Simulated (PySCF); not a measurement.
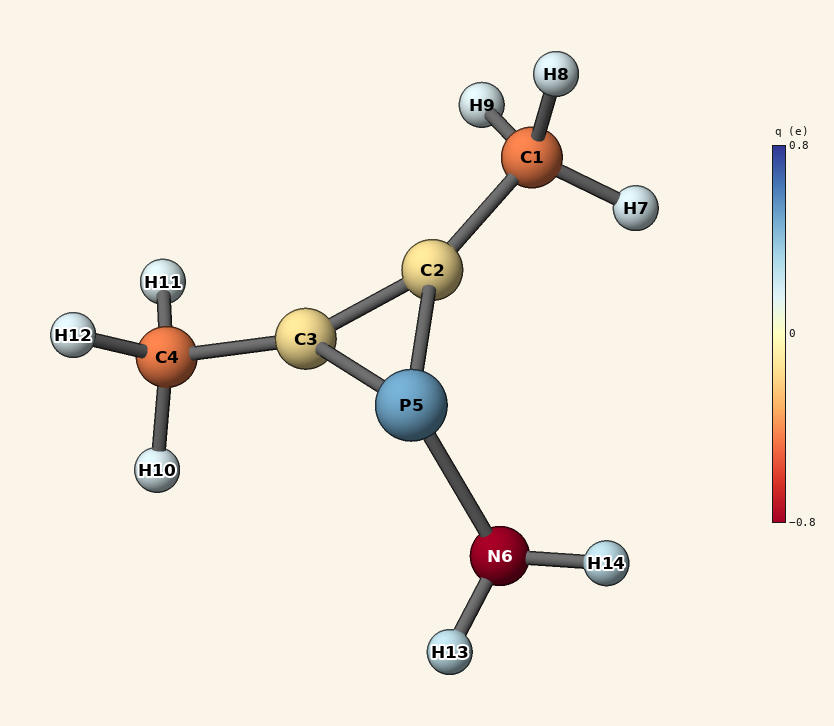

Atoms are coloured by their IAO charges. Computed geometry: GFN2-xTB optimisation. No frequency run is at hand to confirm it as a minimum. Properties computed with PBE0/pcSseg-1, gas phase (PySCF 2.14.0).

List the IAO charges.

```json
{"atom": "C1", "value (e)": "−0.43"}
{"atom": "C2", "value (e)": "−0.14"}
{"atom": "C3", "value (e)": "−0.14"}
{"atom": "C4", "value (e)": "−0.43"}
{"atom": "P5", "value (e)": "0.48"}
{"atom": "N6", "value (e)": "−0.79"}
{"atom": "H7", "value (e)": "0.16"}
{"atom": "H8", "value (e)": "0.16"}
{"atom": "H9", "value (e)": "0.15"}
{"atom": "H10", "value (e)": "0.16"}
{"atom": "H11", "value (e)": "0.15"}
{"atom": "H12", "value (e)": "0.16"}
{"atom": "H13", "value (e)": "0.25"}
{"atom": "H14", "value (e)": "0.24"}
```

The geometry is semi-empirical. Around P such bond lengths and angles can be off by a tenth of an ångström or more and by several degrees, and values that hang on the shape move with them.

Run time: the PBE0/pcSseg-1 NMR shielding run behind this (14 atoms in its input) took 12 s on one thread (processor not recorded).
